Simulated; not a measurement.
**Single-point calculation, with input and output: MoSe**

System: MoSe (P6₃/mmc, 4 atoms in the cell).
Method: DFT PBE, scalar-relativistic, plane waves, PAW, spin-polarised.

The structure was made by swapping elements on the sites of another compound; it need not be a known phase. It belongs to a series of runs on one base structure; here: nickel arsenide type (P6_3/mmc, No. 194). Figures and captions count atoms from 1; the log counts them from 0 in places.

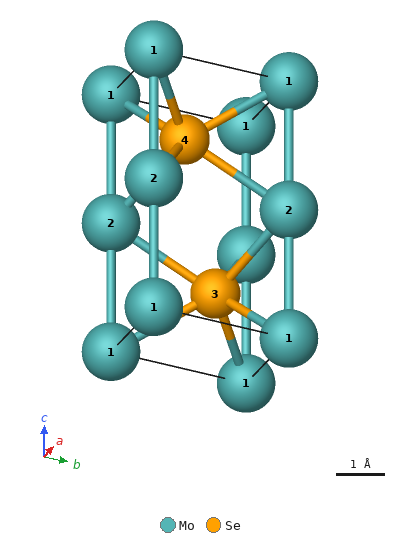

*The input geometry (ball-and-stick view of the cell of the calculation, seen at an oblique angle; atoms are numbered from 1 in the order of the input).*

### Input
```yaml
crystal:
  lattice:
    - [3.9340974265, 0.0, 0.0]
    - [-1.9670487132, 3.4070283123, 0.0]
    - [0.0, 0.0, 5.620139652]
  atoms:
    - { symbol: Mo, position: [0.0, 0.0, 0.0], spin: 1.0 }
    - { symbol: Mo, position: [0.0, 0.0, 0.5], spin: 1.0 }
    - { symbol: Se, position: [0.3333333333, 0.6666666667, 0.25] }
    - { symbol: Se, position: [0.6666666667, 0.3333333333, 0.75] }
basis:
  ecutwfc: 420
kpoints:
  mp_grid: { grid: [6, 6, 4] }
hamiltonian:
  xc: pbe
scf:
  occupations: { method: gaussian, width: 0.1 }
  lower_state_search: "off"
output:
  forces: true
  stress: true
  eigenvalues: true
  populations: true
magnetization:
  spin_polarized: true
```

Run as:
```bash
dft run input.yaml --threads 1 --pin off --max-ram 2560MiB --backend cpu --events-out ev --progress --plain --runs-dir out
```

### Output
```
Engine: dft, x86_64-unknown-linux-gnu
Pseudopotentials: kind: paw
Pseudopotential: Mo, paw, valence charge 14, recommended cutoff 420 eV (normal), Mo.paw
Pseudopotential: Se, paw, valence charge 16, recommended cutoff 420 eV (normal), Se.paw
Functional definition: PBE
  parameter kappa = 0.804
  parameter beta = 0.06672455060314922
  exchange = pbe_x(kappa = kappa, mu = beta*pi^2/3)
  correlation = pbe_c(beta = beta)
Crystal: 4 atoms, lattice volume = 75.330 Å³
Basis set: ecut = 420 eV, 1483 PW (Γ), exchange–correlation on 54×54×80 points (8 copies of the dense FFT grid, shifted against one another)
Bands: 38, of which v1, the nominal top of the filled ones, is band 30 counted from 1 (29 counted from 0)
Symmetry: 24 space group operations
Space group: P63/mmc (ITA 194), of the structure as read, at distance tolerance 4.2e-5 Å
Magnetic group: BNS 194.263 (UNI 1493), of the structure as read, at distance tolerance 4.2e-5 Å
k-points: 21 of 144
Non-local potential: Mo, projectors of the file, l = 0: 3, l = 1: 2, l = 2: 2, l = 3: 1
Non-local potential: Se, projectors of the file, l = 0: 2, l = 1: 2, l = 2: 3, l = 3: 1
PAW form: soft (Blöchl's): semilocal exchange-correlation on the pseudo side does not see the compensation charge
PAW one-centre angular grid: Mo, 590 points (default); XC on 64 Gauss nodes
PAW one-centre angular grid: Se, 590 points (default); XC on 64 Gauss nodes
Initial density: superposition of atomic densities (chi_scale 0.1, normalization cell)
Starting moments: Σ|m| = 2 μB on 2 of 4 sites
Initial wavefunctions: pseudopotential atomic-orbital guess
Functional: x = pbe(κ = 0.804, μ = 0.2195149727645171), c = pbe(β = 0.06672455060314922)
SCF iter   1: F=—  HF=-20850.169224 eV  |F-HF|=—  |Δ(HF+E_count)|=         —  Δρ=4.83e-2 (↑4.83e-2 ↓2.37e-2)  dr2=3.28e0  dr2_m=3.46e-1  M=1.132 μB ∫|m|=1.172 μB  β_m=0.30  ethr=3.10e-3  ⟨swp⟩=5.5  Hψ=5805  notcnv=0
preconditioner: auto → Kerker (q_TF=auto, 2.627 Å⁻¹)  [metal: Δε(μ)=0.014 eV  Ē_g=8.119 eV  σ=0.100 eV  W_gap=0.08  n_scr=22 (ndim 8)  ℏωp=21.0 eV  f_vac=0.000  D(μ)=4.82/eV (n_scr^D=54)]
spin=Collinear: Kerker preconditioning applied to the charge; magnetization (m = ρ↑ − ρ↓) channel mixes plain (no charge-response kernel on spin).
SCF iter   2: F=—  HF=-20849.712560 eV  |F-HF|=—  |Δ(HF+E_count)|=   4.57e-1  Δρ=3.26e-2 (↑3.26e-2 ↓1.78e-2)  dr2=1.25e0  dr2_m=1.88e-1  M=1.047 μB ∫|m|=1.099 μB  β_m=0.30  ethr=3.10e-3  ⟨swp⟩=2.0  Hψ=2190  notcnv=0  defer=77
SCF iter   3: F=—  HF=-20849.465730 eV  |F-HF|=—  |Δ(HF+E_count)|=   2.47e-1  Δρ=1.47e-2 (↑1.20e-2 ↓1.47e-2)  dr2=8.32e-2  dr2_m=9.21e-2  M=1.022 μB ∫|m|=1.080 μB  β_m=0.30  ethr=2.09e-3  ⟨swp⟩=2.0  Hψ=2249  notcnv=0  defer=79
SCF iter   4: F=—  HF=-20849.483171 eV  |F-HF|=—  |Δ(HF+E_count)|=   1.74e-2  Δρ=9.99e-3 (↑9.99e-3 ↓8.43e-3)  dr2=1.25e-2  dr2_m=5.63e-2  M=0.959 μB ∫|m|=1.015 μB  β_m=0.30  ethr=1.39e-4  ⟨swp⟩=2.0  Hψ=3285  notcnv=0  defer=81
SCF iter   5: F=—  HF=-20849.489528 eV  |F-HF|=—  |Δ(HF+E_count)|=   6.36e-3  Δρ=7.04e-3 (↑6.81e-3 ↓7.04e-3)  dr2=2.01e-3  dr2_m=3.27e-2  M=0.921 μB ∫|m|=0.973 μB  β_m=0.30  ethr=2.08e-5  ⟨swp⟩=2.3  Hψ=2451  notcnv=0  defer=81
SCF iter   6: F=—  HF=-20849.495213 eV  |F-HF|=—  |Δ(HF+E_count)|=   5.69e-3  Δρ=5.69e-3 (↑5.69e-3 ↓5.17e-3)  dr2=4.49e-4  dr2_m=2.03e-2  M=0.881 μB ∫|m|=0.929 μB  β_m=0.30  ethr=3.35e-6  ⟨swp⟩=2.0  Hψ=2739  notcnv=0  defer=81
SCF iter   7: F=—  HF=-20849.498599 eV  |F-HF|=—  |Δ(HF+E_count)|=   3.39e-3  Δρ=4.28e-3 (↑4.28e-3 ↓4.27e-3)  dr2=6.68e-5  dr2_m=1.26e-2  M=0.848 μB ∫|m|=0.892 μB  β_m=0.30  ethr=7.48e-7  ⟨swp⟩=2.0  Hψ=2722  notcnv=0  defer=81
SCF iter   8: F=—  HF=-20849.500893 eV  |F-HF|=—  |Δ(HF+E_count)|=   2.29e-3  Δρ=3.45e-3 (↑3.45e-3 ↓3.42e-3)  dr2=4.00e-5  dr2_m=8.11e-3  M=0.818 μB ∫|m|=0.860 μB  β_m=0.30  ethr=1.11e-7  ⟨swp⟩=2.0  Hψ=2759  notcnv=0  defer=81
Mixer restart at iter 8: flushing history
spin-set hold released at iteration 8 (site moments contracting): the magnetisation degrees of freedom join the quasi-Newton model from the next iteration; the mixer history was flushed
SCF iter   9: F=—  HF=-20849.502511 eV  |F-HF|=—  |Δ(HF+E_count)|=   1.62e-3  Δρ=2.81e-3 (↑2.81e-3 ↓2.77e-3)  dr2=3.16e-5  dr2_m=5.35e-3  M=0.792 μB ∫|m|=0.831 μB  β_m=0.53  ethr=6.67e-8  ⟨swp⟩=2.1  Hψ=2387  notcnv=0  defer=81
SCF iter  10: F=—  HF=-20849.506180 eV  |F-HF|=—  |Δ(HF+E_count)|=   3.67e-3  Δρ=9.25e-4 (↑9.15e-4 ↓9.25e-4)  dr2=1.02e-5  dr2_m=5.80e-4  M=0.687 μB ∫|m|=0.714 μB  β_m=0.82  ethr=5.27e-8  ⟨swp⟩=3.0  Hψ=3178  notcnv=0  defer=81
SCF iter  11: F=—  HF=-20849.507240 eV  |F-HF|=—  |Δ(HF+E_count)|=   1.06e-3  Δρ=3.06e-4 (↑3.06e-4 ↓2.79e-4)  dr2=6.34e-6  dr2_m=5.81e-5  M=0.608 μB ∫|m|=0.625 μB  β_m=0.91  ethr=1.69e-8  ⟨swp⟩=3.0  Hψ=3238  notcnv=0  defer=81
SCF iter  12: F=—  HF=-20849.507421 eV  |F-HF|=—  |Δ(HF+E_count)|=   1.80e-4  Δρ=8.58e-5 (↑7.31e-5 ↓8.58e-5)  dr2=7.17e-6  dr2_m=3.26e-6  M=0.567 μB ∫|m|=0.581 μB  β_m=0.79  ethr=1.06e-8  ⟨swp⟩=3.5  Hψ=3760  notcnv=0  defer=82
SCF iter  13: F=—  HF=-20849.507421 eV  |F-HF|=—  |Δ(HF+E_count)|=   6.17e-7  Δρ=3.99e-5 (↑3.99e-5 ↓3.47e-5)  dr2=3.28e-7  dr2_m=8.64e-7  M=0.560 μB ∫|m|=0.573 μB  β_m=0.89  ethr=1.06e-8  ⟨swp⟩=2.0  Hψ=2752  notcnv=0  defer=82
iter 14 did not close the SCF: its close was put off for a magnetic moment that had not settled (scf_convergence_deferred on its scf_iter line)
SCF iter  14: F=-20849.507423 eV  HF=-20849.507423 eV  |F-HF|=3.98e-8  |Δ(HF+E_count)|=   1.78e-6  Δρ=7.46e-6 (↑7.20e-6 ↓7.46e-6)  dr2=4.62e-8  dr2_m=3.07e-8  M=0.556 μB ∫|m|=0.570 μB  β_m=0.95  ethr=1.67e-10  ⟨swp⟩=10.1  Hψ=7251  notcnv=0
iter 15 did not close the SCF: its close was put off for a magnetic moment that had not settled (scf_convergence_deferred on its scf_iter line)
SCF iter  15: F=-20849.507423 eV  HF=-20849.507423 eV  |F-HF|=4.75e-9  |Δ(HF+E_count)|=   8.21e-8  Δρ=2.07e-6 (↑2.07e-6 ↓1.72e-6)  dr2=7.26e-9  dr2_m=1.28e-9  M=0.557 μB ∫|m|=0.571 μB  β_m=0.97  ethr=7.70e-11  ⟨swp⟩=2.0  Hψ=5326  notcnv=0
iter 16 did not close the SCF: its close was put off for a magnetic moment that had not settled (scf_convergence_deferred on its scf_iter line)
SCF iter  16: F=-20849.507423 eV  HF=-20849.507423 eV  |F-HF|=6.62e-10  |Δ(HF+E_count)|=   6.73e-9  Δρ=8.89e-7 (↑8.89e-7 ↓6.11e-7)  dr2=1.44e-9  dr2_m=2.19e-10  M=0.557 μB ∫|m|=0.571 μB  β_m=0.99  ethr=1.21e-11  ⟨swp⟩=1.0  Hψ=4516  notcnv=0
SCF iter  17: F=-20849.507423 eV  HF=-20849.507423 eV  |F-HF|=6.18e-11  |Δ(HF+E_count)|=   1.20e-9  Δρ=2.35e-7 (↑1.84e-7 ↓2.35e-7)  dr2=6.39e-11  dr2_m=1.91e-11  M=0.557 μB ∫|m|=0.571 μB  ethr=2.41e-12  ⟨swp⟩=1.4  Hψ=3836  notcnv=0
SCF 1 converged in 17 iterations: F = -20849.507423 eV  dr2 = 6.39e-11
  greatest PAW one-centre occupation: 1.000 electrons in one spin orbital (limit 2), on the Se atom at site 3 (counted from 0), in its partial waves of l = 2
```

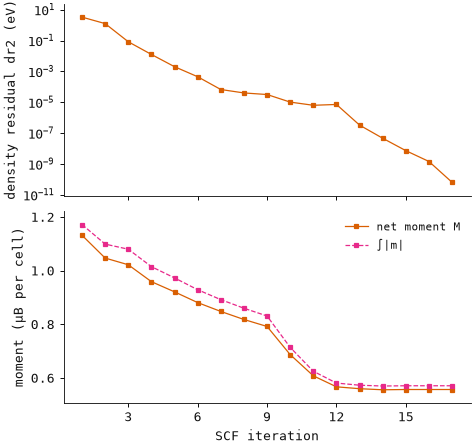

*Convergence of the self-consistent field: density residual dr2 and magnetic moment against the SCF iteration.*

The residual falls almost steadily, with no more than small rises. The net moment goes from 1.1 to 0.6 μB per cell.

```
SCF converged after 17 iterations
Magnetization: 0.5569 μB (30.2785 up, 29.7215 down)
Absolute magnetization: 0.5702 μB (∫|ρ↑−ρ↓|, with the PAW one-centre terms)
Spin contamination: 0.0020 ħ² per cell (⟨S²⟩ above its minimum at these occupations)
Per-site moments (μB) at R_I (Å): [(0.2188796365121346, 1.101704329730702), (0.21887963651213488, 1.101704329730702), (-0.00048285676606415123, 1.101704329730702), (-0.0004828567660643088, 1.101704329730702)]
Free energy (F): -20849.507423 eV
Harris-Foulkes:  -20849.507423 eV  (|F-HF|=6.18e-11)
Internal energy: -20849.485237 eV  (E = F + TS)
E sigma→0 (E₀):  -20849.496330 eV
Entropy (-TS):   -0.022186 eV (-5.547 meV/atom)
Fermi energy:    15.163665 eV
--- Per-component energies (eV) ---
  E_band       = -859.857598
  E_kinetic    = 1120.383917
  E_local      = -6208.927142  (includes V_loc(G=0)·N_el)
  E_nonlocal   = -898.830356
  E_hartree    = 2817.789793
  E_xc         = -573.533988
  E_vxc        = -652.256174  (∫ρ·V_xc dr)
  E_paw        = -10229.089222  (= ΣΔE_a)
  E_vpaw       = 144.193426  (= ΣTr[D̂ρ^β])
  E_aug_tail   = -0.001088  (compensation charges beyond the density's cutoff)
  E_ewald      = -6877.277151
  E_smearing   = -0.022186  (= −TS)
  E_closure    = -0.000000  (closes the sum)
  Σ components = -20849.507423   (vs F -20849.507423, Δ=0.00e0)
--- Forces (eV/Å), atoms counted from 1 ---
  atom   1  Mo    -0.00000000    -0.00000000     0.00000000
  atom   2  Mo    -0.00000000    -0.00000000     0.00000000
  atom   3  Se     0.00000000    -0.00000000    -0.00000000
  atom   4  Se    -0.00000000     0.00000000     0.00000000
  max |Σ_I F_I| component: 4.63e-18 eV/Å
--- Stress (GPa, compression-positive) ---
       -2.287636       0.000000      -0.000000
        0.000000      -2.287636      -0.000000
       -0.000000      -0.000000     -12.905663
  P = ⅓ Tr σ = -5.8270 GPa (-58.270 kbar)
--- Band table (eV; the first three rows and the last of 42) ---
  k-point 0 ↑: bands = ["-46.0566", "-45.9739", "-33.7175", "-33.7175", "-33.7167", "-33.7167", "-33.7128", "-33.7128", "-33.7125", "-33.7125", "-33.7101", "-33.7100", "-20.5823", "-20.1565", "-20.1565", "-20.0675", "-20.0675", "-19.8269", "-0.1718", "1.5448", "8.1767", "9.5054", "9.5054", "11.7198", "12.8970", "12.8970", "12.9777", "12.9777", "13.7421", "13.8909", "13.8909", "16.2316", "16.2316", "17.6710", "17.8461", "19.0051", "19.4607", "19.4607"]
  k-point 1 ↑: bands = ["-46.0446", "-45.9861", "-33.7174", "-33.7174", "-33.7168", "-33.7168", "-33.7128", "-33.7128", "-33.7125", "-33.7125", "-33.7101", "-33.7100", "-20.4760", "-20.1436", "-20.1436", "-20.0806", "-20.0806", "-19.9421", "0.0303", "1.2201", "8.8019", "9.7749", "9.7749", "11.7372", "11.7618", "11.7618", "13.1948", "13.2611", "13.2611", "14.7040", "14.7040", "16.1440", "16.1440", "16.4891", "18.9094", "18.9094", "19.0687", "19.4599"]
  k-point 2 ↑: bands = ["-46.0154", "-46.0154", "-33.7172", "-33.7172", "-33.7172", "-33.7172", "-33.7126", "-33.7126", "-33.7126", "-33.7126", "-33.7100", "-33.7100", "-20.2134", "-20.2134", "-20.1122", "-20.1122", "-20.1122", "-20.1122", "0.5691", "0.5691", "10.2976", "10.2976", "10.5561", "10.5561", "10.5561", "10.5561", "14.0326", "14.0326", "14.0326", "14.0326", "14.4153", "14.4153", "17.5141", "17.5141", "17.5141", "17.5141", "20.2544", "20.2544"]
  k-point 20 ↓: bands = ["-45.8555", "-45.8555", "-33.7173", "-33.7173", "-33.7168", "-33.7168", "-33.7131", "-33.7131", "-33.7130", "-33.7130", "-33.7100", "-33.7100", "-20.0661", "-20.0661", "-19.9514", "-19.9514", "-19.9489", "-19.9489", "1.0895", "1.0895", "9.1190", "9.1190", "9.9819", "9.9819", "10.7706", "10.7706", "14.5041", "14.5041", "14.5170", "14.5170", "15.9403", "15.9403", "15.9670", "15.9670", "19.0423", "19.0423", "20.8745", "20.8745"]
--- Löwdin populations: 4 sites ---
  site symbol       q [e]    m [muB]
     0     Mo     13.8598     0.2804
     1     Mo     13.8598     0.2804
     2     Se     16.0251    -0.0043
     3     Se     16.0251    -0.0043
  spilling = 0.003837 (of n_electrons = 60.000000)
```

### File populations.tsv
```
# site	symbol	l	j	q_up	q_dn
# orbitals = lowdin
# n_electrons = 60.000000
# spilling = 0.003837
0	Mo	0_4S	-	0.986173	0.986158
0	Mo	0_5S	-	0.256167	0.252158
0	Mo	1_4P	-	2.995347	2.995270
0	Mo	2_4D	-	2.832409	2.556087
1	Mo	0_4S	-	0.986173	0.986158
1	Mo	0_5S	-	0.256167	0.252158
1	Mo	1_4P	-	2.995347	2.995270
1	Mo	2_4D	-	2.832409	2.556087
2	Se	0_4S	-	0.848258	0.847215
2	Se	1_4P	-	2.162237	2.167594
2	Se	2_3D	-	4.999914	4.999910
3	Se	0_4S	-	0.848258	0.847215
3	Se	1_4P	-	2.162237	2.167594
3	Se	2_3D	-	4.999914	4.999910
```

### Key numbers

| quantity | value |
| --- | --- |
| outcome | converged |
| space group (tolerance 0.01 Å) | P6₃/mmc (194) |
| electrons treated | 60 |
| free energy | −20849.5074 eV |
| Fermi energy | 15.164 eV |
| gap on the k-point mesh | none (metallic) |
| net moment of the cell | 0.56 μB |
| integrated absolute moment | 0.57 μB |
| pressure | −5.83 GPa |
| largest force (length of the vector) | under 0.001 eV/Å |
| hardware | 1 thread of Intel Xeon (Granite Rapids), 192 GiB of memory available, shared host |
| wall time | 5.9 s |
| peak memory | 0.43 GiB |
